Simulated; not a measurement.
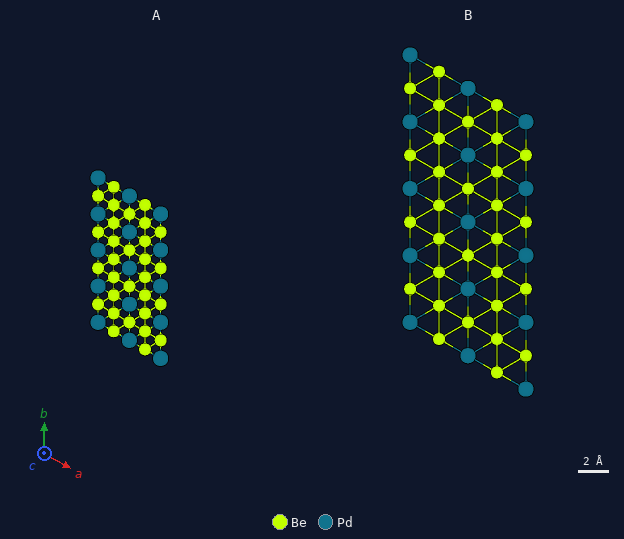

Two geometries of a crystal of Be$_{4}$Pd (a generated structure, set up in P6/mmm) (coarse preliminary run), drawn at one scale. One is the start of a relaxation, the other its converged end. Style: ball-and-stick. Shown: the cell of the calculation, repeated 2 × 4 × 1 with one cell outlined, along the c axis.

The calculation used DFT PBE, scalar-relativistic, plane waves, PAW. Set-up: plane-wave cutoff 420 eV; k-point mesh 12 × 12 × 4; occupations gaussian; smearing width 0.1 eV; no spin polarisation; cell and atoms relaxed; force threshold 0.04 eV/Å; at most 70 steps.

Which one is relaxed?

Structure B is the relaxed one. The energy falls by 24118 meV per atom in 23 accepted moves (26 points after the start). All forces vanish by symmetry, so only the cell relaxes. The pressure goes from 1141.57 to 0.00 GPa. At 3 points the geometry stayed and the basis and grid were re-selected for the new cell (energy shift of 1395 meV per atom at most each time). No atom moves by more than 0.005 Å relative to the cell. Cell: a = b 2.440 → 4.517 Å (+85.1 %), c 5.332 → 4.307 Å (−19.2 %). Volume +176.9 %. Among the contacts that change: Pd–Pd 2.440 → 4.517 Å, Be–Pd 2.113 → 3.912 Å, Be–Pd 1.220 → 2.258 Å, Be–Be 1.220 → 2.258 Å. New near contacts form, among them: Be–Pd (2.67 → 2.15 Å). The space group stays P6/mmm (No. 191).

The PBE cell relaxation behind this (5 atoms in its input) took 45 s of wall time on one thread of Intel Xeon Platinum 8581C (Emerald Rapids), with a peak memory of 0.44 GiB. Launch command: `dft run input.yaml --threads 1 --pin off --max-ram 2560MiB --backend cpu --events-out ev --progress --plain --runs-dir out`. The host was shared with other jobs. The program was a development build.
